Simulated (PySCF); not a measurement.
NMR shielding calculation, with input and output: C$_{2}$H$_{6}$Cl$_{4}$Si$_{2}$

- system: C$_{2}$H$_{6}$Cl$_{4}$Si$_{2}$, SMILES C[Si](C)(Cl)[Si](Cl)(Cl)Cl
- method: GIAO wB97X-D/pcSseg-1 NMR shielding, non-relativistic, IEF-PCM chloroform (PySCF 2.14.0)

The geometry comes from this level: PBE0-D3(BJ)/def2-SVP. Figures and captions count atoms from 1; the log counts them from 0 in places.

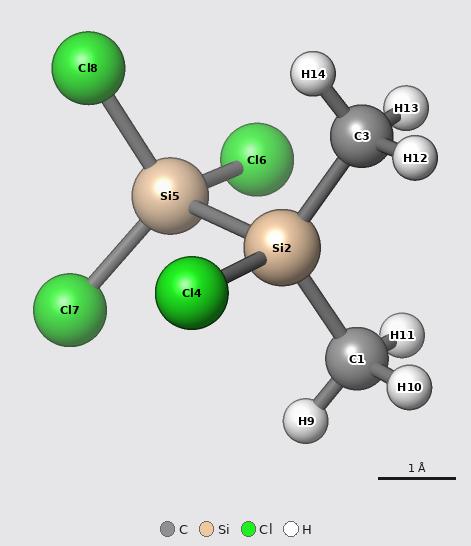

The structure (ball-and-stick view, seen at a tilt; atoms are numbered from 1 in the order of the input).

Summary

```json
{"quantity": "outcome", "value": "converged"}
{"quantity": "total energy", "value": "−2499.710239 hartree"}
{"quantity": "HOMO", "value": "−10.02 eV"}
{"quantity": "LUMO", "value": "1.11 eV"}
{"quantity": "dipole moment", "value": "3.71 D"}
{"quantity": "isotropic shielding, C", "value": "184.0 ppm"}
{"quantity": "isotropic shielding, Si", "value": "309.2 to 322.3 ppm"}
{"quantity": "isotropic shielding, Cl", "value": "808.8 to 964.0 ppm"}
{"quantity": "isotropic shielding, H", "value": "30.5 to 30.9 ppm"}
{"quantity": "hardware", "value": "1 CPU thread, shared host"}
{"quantity": "wall time", "value": "54 s"}
{"quantity": "peak memory", "value": "1.2 GiB"}
```

The input
```
{"job": {"xc": "wB97X-D", "basis": "pcSseg-1", "solvent": "chloroform", "kind": "nmr", "pop": true}, "charge": 0, "multiplicity": 1}
C     -1.075163     1.432261    -0.603222
Si    -0.335538     0.081414     0.448658
C     -0.973822    -1.626390     0.057666
Cl    -0.667236     0.496671     2.462084
Si     1.974132     0.105823     0.146495
Cl     2.338131    -0.174693    -1.871742
Cl     2.808204     1.903367     0.706470
Cl     2.908788    -1.413262     1.172819
H     -0.644265     2.409048    -0.335625
H     -2.166615     1.481553    -0.467400
H     -0.858845     1.236106    -1.665204
H     -2.064343    -1.675044     0.200948
H     -0.743312    -1.885327    -0.987742
H     -0.500794    -2.372000     0.713630
```

The first line tells a small driver script what to run in PySCF; the rest is the geometry in Å.

Command:
```bash
OMP_NUM_THREADS=1 python <driver script> task.json out
```

The program's output
```
coarse grid: 15640 points
cycle   1  E = -2499.5424474737  dE =  7.683e-01  |g| = 5.720e-01  |ddm| = 3.423e+00
cycle   2  E = -2499.5743776357  dE = -3.193e-02  |g| = 5.271e-01  |ddm| = 1.275e+00
cycle   3  E = -2499.6431434719  dE = -6.877e-02  |g| = 2.626e-02  |ddm| = 5.809e-01
cycle   4  E = -2499.6434081279  dE = -2.647e-04  |g| = 1.120e-02  |ddm| = 5.344e-02
cycle   5  E = -2499.6434489972  dE = -4.087e-05  |g| = 3.936e-03  |ddm| = 1.965e-02
cycle   6  E = -2499.6434547849  dE = -5.788e-06  |g| = 6.942e-04  |ddm| = 7.185e-03
final grid: 125488 points
cycle   7  E = -2499.7102224091  dE = -2.008e-04  |g| = 8.054e-03  |ddm| = 4.186e-02
cycle   8  E = -2499.7102301164  dE = -7.707e-06  |g| = 6.385e-03  |ddm| = 1.620e-02
cycle   9  E = -2499.7102385874  dE = -8.471e-06  |g| = 5.043e-04  |ddm| = 6.197e-03
cycle  10  E = -2499.7102386470  dE = -5.957e-08  |g| = 1.862e-04  |ddm| = 7.632e-04
cycle  11  E = -2499.7102386571  dE = -1.006e-08  |g| = 4.298e-05  |ddm| = 2.777e-04
cycle  12  E = -2499.7102386579  dE = -8.513e-10  |g| = 1.467e-05  |ddm| = 1.117e-04
```

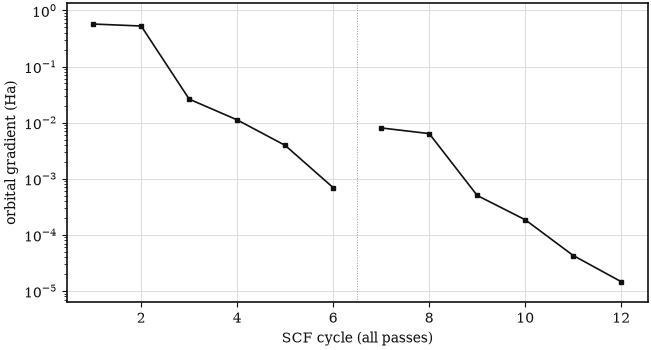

Convergence of the self-consistent field: orbital gradient against the SCF cycle. The dotted line marks the change from a coarse to the final integration grid. The first 6 cycles use a coarse grid, the final grid takes over at cycle 7, and the field converges after 12 cycles in all.

```
converged SCF energy = -2499.7102386579

GIAO shielding tensors (ppm)
atom      isotropic    diamagn.    paramagn.     s11        s22        s33       span
  0 C      183.955     256.330     -72.375    174.230    185.630    192.005     17.775
  1 Si     322.278     879.618    -557.339    265.993    343.915    356.928     90.935
  2 C      183.965     256.247     -72.282    174.253    185.453    192.189     17.937
  3 Cl     964.033    1149.495    -185.462    920.068    952.045   1019.984     99.917
  4 Si     309.214     875.318    -566.104    295.626    315.548    316.468     20.842
  5 Cl     808.840    1148.808    -339.968    670.269    799.726    956.524    286.255
  6 Cl     819.325    1147.701    -328.376    682.763    808.307    966.905    284.142
  7 Cl     819.309    1147.766    -328.457    682.851    808.112    966.963    284.111
  8 H       30.614      30.190       0.424     26.132     29.272     36.439     10.308
  9 H       30.546      29.479       1.067     25.967     27.673     37.998     12.032
 10 H       30.894      31.323      -0.428     25.924     29.343     37.417     11.493
 11 H       30.534      29.484       1.050     25.972     27.681     37.949     11.977
 12 H       30.914      31.267      -0.353     26.034     29.223     37.486     11.452
 13 H       30.617      30.192       0.425     26.119     29.246     36.487     10.368
```

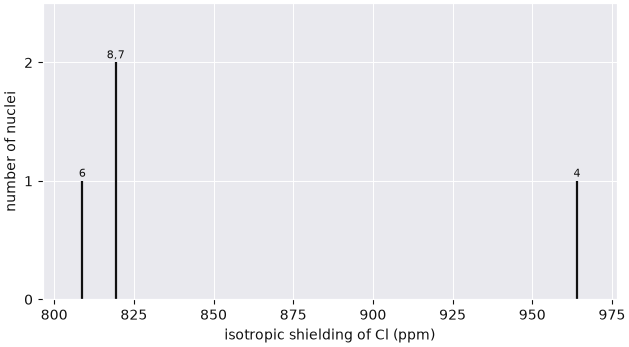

Isotropic shieldings of the chlorine nuclei in this fixed geometry, labelled by atom number; shielding grows to the right, so chemical shift grows to the left. The least shielded is Cl6 (808.8 ppm), the most shielded Cl4 (964.0 ppm).

Hardware used: one thread of Arm Neoverse V1. The machine was shared with other jobs.
